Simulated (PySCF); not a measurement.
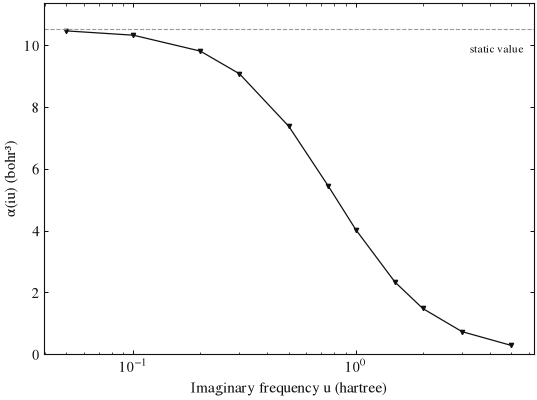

Dipole polarisability at imaginary frequency of Kr⁺ ([Ar] 3d¹⁰ 4s² 4p⁵). Coupled response at the PBE level; PySCF, aug-cc-pVDZ-DK, spin-free X2C-1e, unrestricted single determinants, no spin-orbit coupling.

> What follows from the curve?

The static dipole polarisability is 10.5 bohr³; α(iu) falls to half of it near u = 0.78 hartree. The Casimir–Polder integral gives C₆ = 64.7 hartree bohr⁶ for two such species.
